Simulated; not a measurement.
**CH₇AlO: nudged elastic band**

CH₇AlO, computed with RKS PBE0-D4/6-31G*.

One setting was made poor on purpose. It belongs to a series of runs on one base structure; here: band between the two ends.

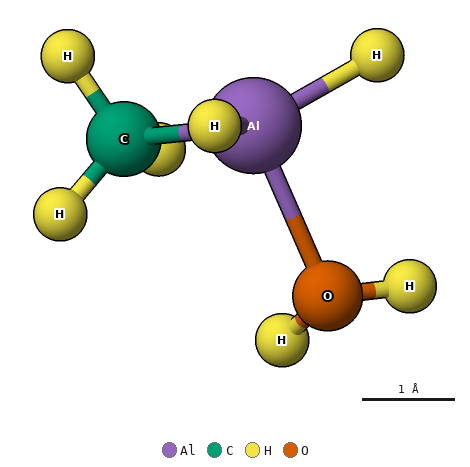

Figure 1. The input geometry (ball-and-stick view, seen at a tilt). Sticks mark near contacts. Bond lengths as drawn: Al–C 1.98 Å, Al–H 1.60 to 1.62 Å, Al–O 2.06 Å, C–H 1.10 Å and H–O 0.97 Å.

### The input
```yaml
crystal:
  periodic: [false, false, false]
  atoms:
    - { symbol: Al, position_ang: [0.039392, -0.120685, 0.299715] }
    - { symbol: C, position_ang: [0.012021, 0.239645, 2.246251] }
    - { symbol: H, position_ang: [-0.932309, -0.038796, 2.733128] }
    - { symbol: H, position_ang: [0.827866, -0.258108, 2.788795] }
    - { symbol: H, position_ang: [0.144989, 1.313619, 2.433919] }
    - { symbol: H, position_ang: [1.416639, 0.078218, -0.494345] }
    - { symbol: H, position_ang: [-1.334193, 0.071262, -0.528022] }
    - { symbol: O, position_ang: [-0.136752, -2.166797, 0.399794] }
    - { symbol: H, position_ang: [-0.987217, -2.417967, 0.009271] }
    - { symbol: H, position_ang: [-0.161335, -2.447691, 1.326893] }
basis:
  gaussian: { orbitals: "6-31G*" }
hamiltonian:
  xc: pbe0
  dispersion: d4
neb:
  order_check: false
  images: 9
  f_tol: 0.05
  max_iterations: 60
  initial_path: linear
  final_atoms:
    - { symbol: Al, position_ang: [-0.03433127, -0.52933353, -0.36996537] }
    - { symbol: C, position_ang: [-0.00194465, -0.14723567, 2.61123747] }
    - { symbol: H, position_ang: [-0.9628998, 0.00947167, 3.10609517] }
    - { symbol: H, position_ang: [0.80803605, -0.14436484, 3.34451553] }
    - { symbol: H, position_ang: [0.17140282, 0.67900111, 1.90970505] }
    - { symbol: H, position_ang: [1.41711401, 0.08833322, -0.51323293] }
    - { symbol: H, position_ang: [-1.38440425, 0.31517103, -0.45445939] }
    - { symbol: O, position_ang: [-0.12131444, -2.24444809, -0.28567962] }
    - { symbol: H, position_ang: [-0.992819, -2.65075574, -0.24252668] }
    - { symbol: H, position_ang: [-0.00973847, -1.12313917, 2.10970977] }
```

Launch command:
```bash
dft run input.yaml --threads 1 --pin off --max-ram 2048MiB --backend cpu --events-out ev --progress --plain --runs-dir out
```

### What the program printed
```
Engine: dft, x86_64-unknown-linux-gnu
Functional definition: PBE0
  parameter a = 0.25
  parameter kappa = 0.804
  parameter beta = 0.06672455060314922
  exchange = (1 - a)*pbe_x(kappa = kappa, mu = beta*pi^2/3) + a*exact_x
  correlation = pbe_c(beta = beta)
712 factors; integrals over basis functions are off by at most 4.6e-4 eV
mean field evaluation 1: about -9781.7155 eV, gradient 5.4e1 eV
mean field evaluation 2: about -9779.1864 eV, gradient 6.4e1 eV
mean field evaluation 4: about -9787.8294 eV, gradient 2.2e0 eV
mean field evaluation 8: about -9787.8481 eV, gradient 3.1e-2 eV
mean field -9787.84808257 eV, -359.6967825926 hartree, gradient 3.1e-5 eV, S^2 0.000000; 0 other end points of the search recorded, 0 dependent functions left out
the calculation of the forces begins
reference -9787.84811382 eV, -359.6967837411 hartree; 17, 17 occupied and 46, 46 virtual orbitals, 712 factors
712 factors; integrals over basis functions are off by at most 5.5e-4 eV
mean field evaluation 16: about -9768.8787 eV, gradient 9.9e1 eV
mean field -9788.55799084 eV, -359.7228712404 hartree, gradient 6.8e-5 eV, S^2 0.000000; 0 other end points of the search recorded, 0 dependent functions left out
[... from here on the field's lines of each further geometry are left out, up to the last ...]
NEB iter   1: max|band force component| = 5.823e0 eV/Å  barrier→ = 2.9811 eV  barrier← = 3.6835 eV  Δτ_max = 0.2000 Å  (254 SCF iters)
NEB iter   2: max|band force component| = 3.148e0 eV/Å  barrier→ = 1.9015 eV  barrier← = 2.6038 eV  Δτ_max = 0.2000 Å  (239 SCF iters)
NEB iter   3: max|band force component| = 6.865e0 eV/Å  barrier→ = 1.1157 eV  barrier← = 1.8180 eV  Δτ_max = 0.1024 Å  (237 SCF iters)
NEB iter   4: max|band force component| = 1.500e0 eV/Å  barrier→ = 0.7983 eV  barrier← = 1.5007 eV  Δτ_max = 0.2000 Å  (224 SCF iters)
NEB iter   5: max|band force component| = 2.283e0 eV/Å  barrier→ = 0.8393 eV  barrier← = 1.5416 eV  Δτ_max = 0.0987 Å  (220 SCF iters)
NEB iter   6: max|band force component| = 5.927e-1 eV/Å  barrier→ = 0.6585 eV  barrier← = 1.3609 eV  Δτ_max = 0.0563 Å  (214 SCF iters)
NEB iter   7: max|band force component| = 7.122e-1 eV/Å  barrier→ = 0.6251 eV  barrier← = 1.3274 eV  CI = image 5  Δτ_max = 0.0847 Å  (208 SCF iters)
NEB iter   8: max|band force component| = 7.259e-1 eV/Å  barrier→ = 0.7056 eV  barrier← = 1.4080 eV  CI = image 5  Δτ_max = 0.0263 Å  (218 SCF iters)
NEB iter   9: max|band force component| = 9.881e-2 eV/Å  barrier→ = 0.7032 eV  barrier← = 1.4056 eV  CI = image 5  Δτ_max = 0.0113 Å  (203 SCF iters)
the calculation of the forces begins
reference -9788.54123461 eV, -359.7222554603 hartree; 17, 17 occupied and 46, 46 virtual orbitals, 712 factors
712 factors; integrals over basis functions are off by at most 5.0e-4 eV
mean field evaluation 768: about -9787.1329 eV, gradient 6.7e-2 eV
mean field -9787.14141456 eV, -359.6708130224 hartree, gradient 1.6e-5 eV, S^2 0.000000; 1 other end points of the search recorded, 0 dependent functions left out
the calculation of the forces begins
reference -9787.14144615 eV, -359.6708141834 hartree; 17, 17 occupied and 46, 46 virtual orbitals, 712 factors
NEB iter  10: max|band force component| = 3.085e-2 eV/Å  barrier→ = 0.7028 eV  barrier← = 1.4052 eV  CI = image 5  Δτ_max = 0.0000 Å  (404 SCF iters)
```

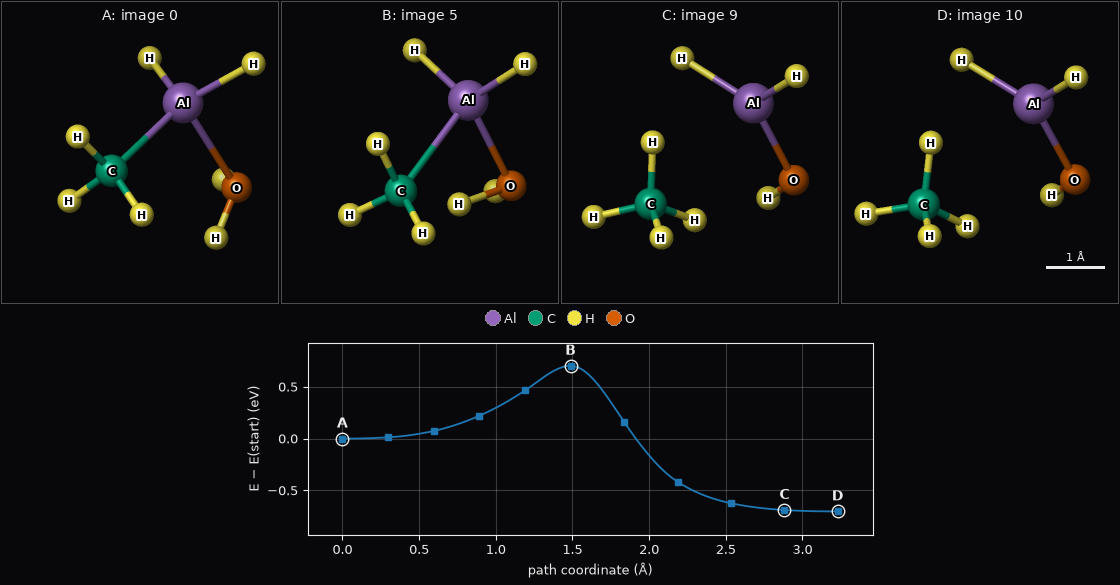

Figure 2. Images of the last band (counted from 0; ball-and-stick, seen at a tilt) above the energy along the path; the line is a cubic interpolation that uses the forces. The highest image is number 5, 0.703 eV above the start and 1.405 eV above the end (the climbing image); the end lies 0.702 eV below the start. The path is 3.23 Å long. The band converged in 10 iterations.

```
Total energy: -9787.25941954 eV, -359.6751496253 hartree
Atom 0 at     0.045160    -0.113548     0.136735 Å, force     0.002729    -0.006780    -0.001889 eV/Å
Atom 1 at    -0.059702    -0.312436     2.259223 Å, force     0.002042    -0.006812     0.009098 eV/Å
Atom 2 at    -1.011469    -0.453180     2.783427 Å, force     0.005527     0.001452    -0.000166 eV/Å
Atom 3 at     0.756052    -0.694046     2.883185 Å, force     0.000455     0.006391    -0.000647 eV/Å
Atom 4 at     0.095814     0.782545     2.246936 Å, force    -0.003628    -0.003899    -0.000407 eV/Å
Atom 5 at     1.476740     0.412001    -0.307852 Å, force    -0.002939     0.000686     0.000960 eV/Å
Atom 6 at    -1.330566     0.489051    -0.402267 Å, force     0.002692     0.001647    -0.002399 eV/Å
Atom 7 at    -0.053205    -2.002698     0.258511 Å, force    -0.005527     0.011560     0.014109 eV/Å
Atom 8 at    -0.908574    -2.390183     0.021622 Å, force     0.001964    -0.003705    -0.003055 eV/Å
Atom 9 at    -0.121149    -1.464806     1.335880 Å, force    -0.003316    -0.000540    -0.015605 eV/Å
Dipole moment:    -0.303117    -0.232180     0.197768 e Å
this run last wrote the band of iteration 10 to [file]
```

### The last band as extended XYZ (Å, eV, eV/Å)
```
10
Properties=species:S:1:pos:R:3:forces:R:3 image=0 energy=-9787.96222
Al    0.0394   -0.1207    0.2997    0.0014   0.0011   0.0019
C     0.0120    0.2396    2.2463   -0.0016   0.0072   0.0084
H    -0.9323   -0.0388    2.7331   -0.0013  -0.0024  -0.0010
H     0.8279   -0.2581    2.7888    0.0048  -0.0051  -0.0013
H     0.1450    1.3136    2.4339   -0.0033   0.0048   0.0005
H     1.4166    0.0782   -0.4943    0.0029  -0.0024  -0.0048
H    -1.3342    0.0713   -0.5280   -0.0004  -0.0024  -0.0007
O    -0.1368   -2.1668    0.3998   -0.0051   0.0000  -0.0030
H    -0.9872   -2.4180    0.0093    0.0014   0.0000  -0.0030
H    -0.1613   -2.4477    1.3269    0.0012  -0.0009   0.0030
10
Properties=species:S:1:pos:R:3:forces:R:3 image=1 energy=-9787.94974
Al    0.0405   -0.0735    0.2683   -0.0011   0.0050   0.0125
C    -0.0020    0.1568    2.2377    0.0015   0.0268   0.0078
H    -0.9571   -0.1503    2.6871    0.0038   0.0170   0.0036
H     0.8003   -0.3956    2.7493    0.0047   0.0191   0.0016
H     0.1400    1.2082    2.5169    0.0016   0.0232   0.0225
H     1.4254    0.1542   -0.5042   -0.0048  -0.0107  -0.0009
H    -1.3283    0.1710   -0.5492    0.0004  -0.0239   0.0012
O    -0.1196   -2.1191    0.3990   -0.0025  -0.0013  -0.0072
H    -0.9737   -2.4200    0.0547   -0.0031   0.0162  -0.0306
H    -0.1364   -2.2790    1.3557   -0.0005  -0.0715  -0.0106
10
Properties=species:S:1:pos:R:3:forces:R:3 image=2 energy=-9787.88832
Al    0.0412   -0.0581    0.2426   -0.0022   0.0343   0.0347
C    -0.0154    0.0508    2.2286    0.0092   0.1060   0.0159
H    -0.9729   -0.2440    2.6828    0.0067   0.0347  -0.0305
H     0.7848   -0.4931    2.7539    0.0087   0.0345  -0.0415
H     0.1288    1.1043    2.4946    0.0032   0.0778   0.1482
H     1.4416    0.2304   -0.4761   -0.0156  -0.0303  -0.0300
H    -1.3273    0.2772   -0.5350    0.0058  -0.0515  -0.0268
O    -0.1011   -2.0997    0.3792   -0.0127   0.0102  -0.0131
H    -0.9597   -2.4459    0.0933   -0.0093   0.0267  -0.0703
H    -0.1310   -2.0691    1.3516    0.0062  -0.2424   0.0136
10
Properties=species:S:1:pos:R:3:forces:R:3 image=3 energy=-9787.74115
Al    0.0439   -0.0637    0.2236    0.0022   0.0952   0.0992
C    -0.0298   -0.0668    2.2289    0.0206   0.2065   0.0023
H    -0.9848   -0.3173    2.7137    0.0107   0.0475  -0.0787
H     0.7730   -0.5632    2.7952    0.0091   0.0451  -0.0984
H     0.1174    1.0044    2.4079    0.0058   0.1743   0.3032
H     1.4582    0.2996   -0.4226   -0.0177  -0.0327  -0.0575
H    -1.3292    0.3584   -0.4934    0.0156  -0.0617  -0.0564
O    -0.0802   -2.0868    0.3498   -0.0294  -0.0285  -0.0332
H    -0.9448   -2.4483    0.1040   -0.0220   0.0017  -0.0773
H    -0.1346   -1.8635    1.3084    0.0051  -0.4473  -0.0031
10
Properties=species:S:1:pos:R:3:forces:R:3 image=4 energy=-9787.49683
Al    0.0466   -0.0814    0.1930    0.0171   0.2235   0.2291
C    -0.0456   -0.1913    2.2388    0.0257   0.2963  -0.0359
H    -0.9980   -0.3859    2.7516    0.0206   0.0461  -0.1018
H     0.7613   -0.6294    2.8439   -0.0011   0.0414  -0.1320
H     0.1062    0.8930    2.3121    0.0083   0.2584   0.3604
H     1.4719    0.3579   -0.3631   -0.0049  -0.0225  -0.0660
H    -1.3293    0.4280   -0.4476    0.0181  -0.0583  -0.0640
O    -0.0646   -2.0503    0.3251    0.0086  -0.0641   0.0799
H    -0.9246   -2.4245    0.0816   -0.0352  -0.0092   0.0211
H    -0.1347   -1.6635    1.2801   -0.0573  -0.7116  -0.2908
10
Properties=species:S:1:pos:R:3:forces:R:3 image=5 energy=-9787.25939
Al    0.0452   -0.1135    0.1367    0.0027  -0.0068  -0.0019
C    -0.0597   -0.3124    2.2592    0.0020  -0.0068   0.0091
H    -1.0115   -0.4532    2.7834    0.0055   0.0015  -0.0002
H     0.7561   -0.6940    2.8832    0.0005   0.0064  -0.0006
H     0.0958    0.7825    2.2469   -0.0036  -0.0039  -0.0004
H     1.4767    0.4120   -0.3079   -0.0029   0.0007   0.0010
H    -1.3306    0.4891   -0.4023    0.0027   0.0016  -0.0024
O    -0.0532   -2.0027    0.2585   -0.0055   0.0116   0.0141
H    -0.9086   -2.3902    0.0216    0.0020  -0.0037  -0.0031
H    -0.1211   -1.4648    1.3359   -0.0033  -0.0005  -0.0156
10
Properties=species:S:1:pos:R:3:forces:R:3 image=6 energy=-9787.80151
Al    0.0413   -0.1640    0.0481   -0.0357  -0.5511  -0.6817
C    -0.0712   -0.4054    2.3087   -0.0364  -0.4136   0.2555
H    -1.0269   -0.5096    2.8207   -0.0613  -0.0251   0.2583
H     0.7561   -0.7470    2.9286    0.0391  -0.0059   0.3159
H     0.0864    0.6893    2.2058   -0.0187  -0.3910  -0.5498
H     1.4739    0.4575   -0.2518   -0.0368  -0.0078   0.1286
H    -1.3289    0.5438   -0.3558   -0.0051   0.0788   0.1136
O    -0.0340   -1.9707    0.0880    0.0732   0.0520  -0.8527
H    -0.9036   -2.3595   -0.0609   -0.0154  -0.0165  -0.1692
H    -0.1041   -1.2816    1.4840    0.0971   1.2802   1.1815
10
Properties=species:S:1:pos:R:3:forces:R:3 image=7 energy=-9788.37855
Al    0.0389   -0.1923   -0.0828   -0.0104  -0.1764  -0.4009
C    -0.0792   -0.4518    2.4046   -0.0032  -0.0360   0.2722
H    -1.0409   -0.5426    2.9066   -0.0207   0.0495   0.2560
H     0.7537   -0.7709    3.0287    0.0046   0.0810   0.3030
H     0.0780    0.6098    2.1613   -0.0085  -0.1522  -0.2328
H     1.4695    0.4856   -0.2002   -0.0188  -0.0401   0.0426
H    -1.3295    0.5937   -0.3053   -0.0063   0.0350   0.0578
O    -0.0145   -1.9405   -0.1344    0.0065   0.0047  -0.5410
H    -0.8946   -2.3341   -0.1537    0.0291  -0.0160  -0.1190
H    -0.0923   -1.2042    1.5908    0.0277   0.2505   0.3620
10
Properties=species:S:1:pos:R:3:forces:R:3 image=8 energy=-9788.58575
Al    0.0366   -0.1863   -0.1897   -0.0072  -0.0212  -0.1080
C    -0.0839   -0.4815    2.4984    0.0152  -0.0147   0.0851
H    -1.0459   -0.5414    3.0086    0.0003   0.0416   0.1005
H     0.7407   -0.7471    3.1610   -0.0094   0.0652   0.1238
H     0.0693    0.5500    2.1558   -0.0049  -0.0299  -0.0330
H     1.4685    0.4944   -0.1934   -0.0026  -0.0252  -0.0222
H    -1.3309    0.6286   -0.2699   -0.0023   0.0070   0.0099
O    -0.0073   -1.9085   -0.3469   -0.0088   0.0030  -0.1674
H    -0.8756   -2.3243   -0.3045    0.0149  -0.0164  -0.1007
H    -0.0824   -1.2313    1.6959    0.0046  -0.0094   0.1119
10
Properties=species:S:1:pos:R:3:forces:R:3 image=9 energy=-9788.65121
Al    0.0294   -0.1740   -0.2574   -0.0014  -0.0074  -0.0177
C    -0.0802   -0.5032    2.5864    0.0065   0.0071   0.0264
H    -1.0459   -0.5274    3.0944    0.0005   0.0137   0.0256
H     0.7319   -0.7047    3.2874   -0.0009   0.0216   0.0350
H     0.0703    0.5002    2.1683   -0.0014  -0.0110  -0.0011
H     1.4652    0.4963   -0.2220   -0.0015  -0.0070  -0.0135
H    -1.3374    0.6463   -0.2499   -0.0014  -0.0009  -0.0023
O    -0.0100   -1.8790   -0.4993   -0.0049   0.0058  -0.0350
H    -0.8706   -2.3106   -0.5159    0.0018  -0.0051  -0.0486
H    -0.0638   -1.2912    1.8235    0.0029  -0.0169   0.0311
10
Properties=species:S:1:pos:R:3:forces:R:3 image=10 energy=-9788.66459
Al    0.0160   -0.1680   -0.3106   -0.0114  -0.0082  -0.0218
C    -0.0689   -0.5176    2.6736    0.0047   0.0204  -0.0180
H    -1.0514   -0.5096    3.1506    0.0120  -0.0030  -0.0078
H     0.7144   -0.6717    3.4195   -0.0114  -0.0031  -0.0140
H     0.1000    0.4579    2.1995   -0.0046  -0.0285   0.0118
H     1.4493    0.5024   -0.2395    0.0065   0.0045   0.0092
H    -1.3588    0.6375   -0.2463    0.0078   0.0001   0.0090
O    -0.0142   -1.8542   -0.6453    0.0034   0.0224   0.0173
H    -0.8721   -2.2808   -0.7381   -0.0077  -0.0174  -0.0063
H    -0.0253   -1.3431    1.9520    0.0007   0.0129   0.0207
```

### Summary

- outcome: converged
- barrier, forward: 0.703 eV
- barrier, backward: 1.405 eV
- hardware: 1 thread of Intel Xeon @ 2.90GHz (Ice Lake), 32 GiB of memory available, shared host
- wall time: 3 min
- peak memory: 0.13 GiB

### Notes

A deliberately poor setting: straight start. The order of the saddle point was not checked.
